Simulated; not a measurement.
```sh
dft run in.yaml --threads 2 --pin off --events-out ev --progress --plain --max-ram 4352MiB
```

```yaml
crystal:
  periodic: [false, false, false]
  atoms:
    - {symbol: Si, position_ang: [-1.249601, 1.477316, 0.091448]}
    - {symbol: Si, position_ang: [0.115799, -0.171120, -0.822253]}
    - {symbol: Si, position_ang: [1.506274, -1.385484, 0.464847]}
    - {symbol: S, position_ang: [-0.383436, -2.176434, -0.169400]}
    - {symbol: H, position_ang: [-2.625566, 1.387490, -0.465073]}
    - {symbol: H, position_ang: [-0.695597, 2.825422, -0.207348]}
    - {symbol: H, position_ang: [-1.294841, 1.272107, 1.561662]}
    - {symbol: H, position_ang: [0.377081, -0.062563, -2.281498]}
    - {symbol: H, position_ang: [1.636662, -1.146653, 1.921520]}
    - {symbol: H, position_ang: [2.696325, -2.071182, -0.090905]}
basis:
  gaussian: {orbitals: def2-TZVPP}
hamiltonian: {xc: pbe}
correlation: {method: rpa}
```

Describe the molecule in this file.

Formula H6SSi3. Its SMILES string is `[SiH3][Si@H]1[SiH2]S1`. Independent rings (smallest set): 1 of 3 members. Among its groups: Si–H bond. The point group is C1. Coordination, clear cases only: 1 Si tetrahedral.

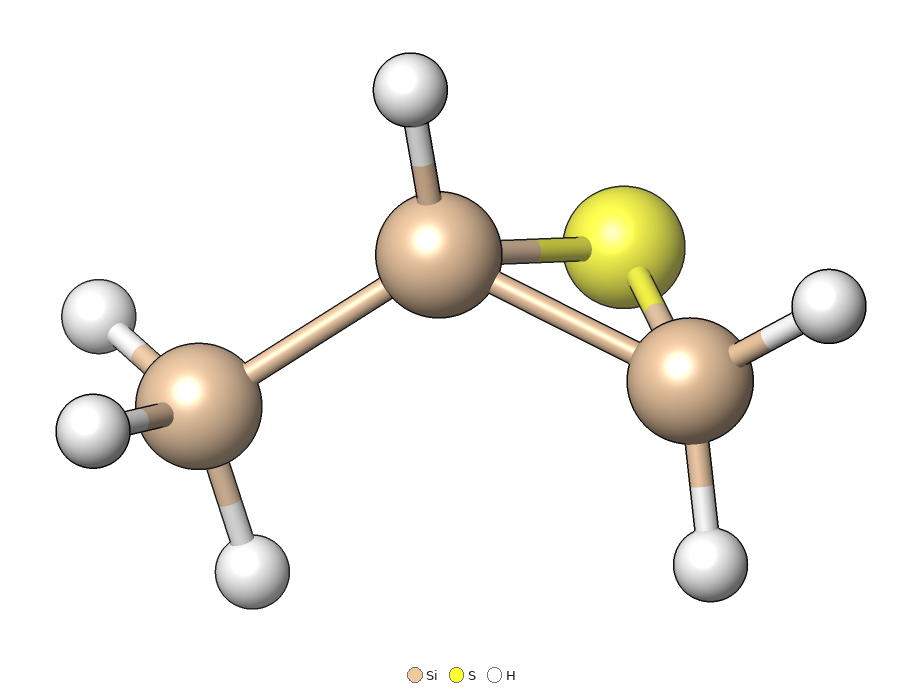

Time and hardware: the run behind this (10 atoms in its input) took 8.5 s of wall time on 2 threads of Arm Neoverse V1. The host was shared with other jobs. The program was a development build.
